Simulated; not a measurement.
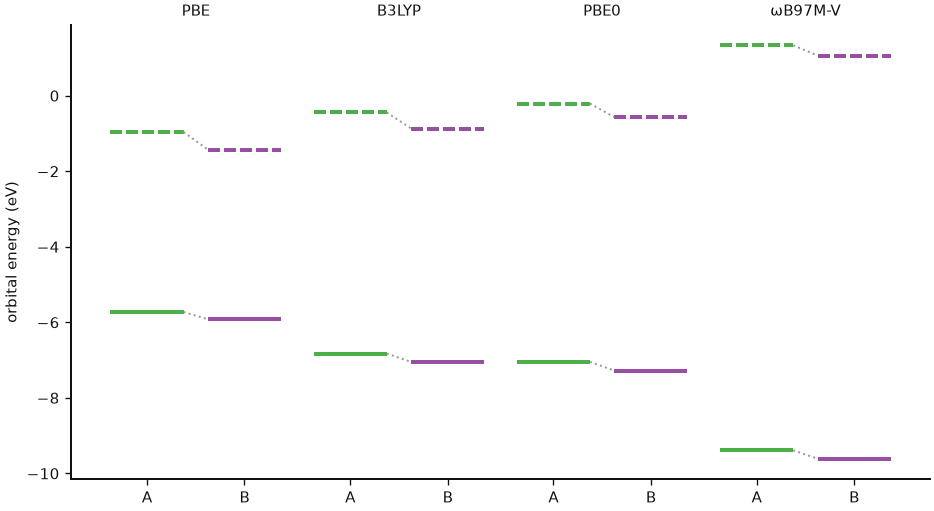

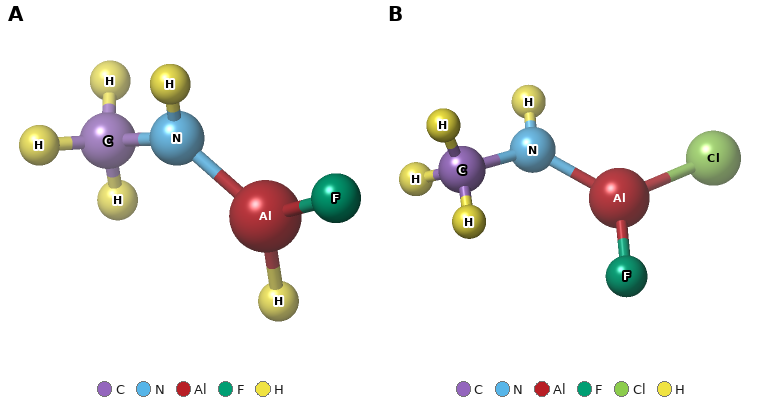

One change: A, CH₅AlFN (SMILES C[NH][AlH][F]), becomes B, CH₄AlClFN (SMILES C[NH][Al]([F])[Cl]). H on Al is replaced by Cl. HOMO (solid) and LUMO (dashed) computed in def2-TZVPP at PBE0-D4/def2-TZVP geometries, both minima by their frequencies, gas phase. Empty levels above zero depend strongly on the basis.

What does the change do to HOMO and LUMO?

Answer. PBE: the HOMO falls by 0.20 eV, the LUMO falls by 0.46 eV, and the separation goes from 4.76 to 4.50 eV. B3LYP: the HOMO falls by 0.22 eV, the LUMO falls by 0.43 eV, and the separation goes from 6.39 to 6.18 eV. PBE0: the HOMO falls by 0.23 eV, the LUMO falls by 0.36 eV, and the separation goes from 6.84 to 6.71 eV. ωB97M-V: the HOMO falls by 0.22 eV, the LUMO falls by 0.27 eV, and the separation goes from 10.72 to 10.67 eV.

Do the functionals agree on the effect?

Answer. They agree on the direction for both levels; the HOMO shift lies between −0.23 and −0.20 eV and the LUMO shift between −0.46 and −0.27 eV, while the separations themselves differ by up to 6.2 eV between functionals.

Caveats: one conformer of each flexible molecule.
